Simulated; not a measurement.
# H-GeGe-H chair bilayer from above and from the side

H-GeGe-H chair bilayer; a = 4.046 Å in the plane. The picture shows the structure after relaxing cell and atoms with PBE with D3(BJ) dispersion.

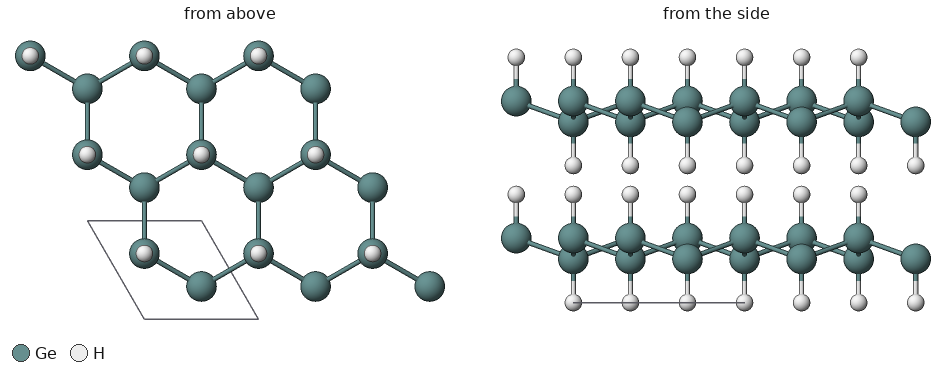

Two layers lie on one another. The gap between them, from the highest nuclei of one to the lowest of the next, measures 1.03 Å, and no bonds cross it. The closest atoms on its two sides are 2.55 Å apart. Around each Ge lie three Ge and one H, at the corners of a distorted tetrahedron, 1.55–2.45 Å away. Each H has one Ge neighbour, 1.55 Å away.

Cost of the run (cell relaxation, PBE-D3(BJ), GeH, 8 atoms, k-mesh 12×12×1, cutoff 420 eV): 1.8 min of wall time on 4 threads of Arm Neoverse V1, shared host.
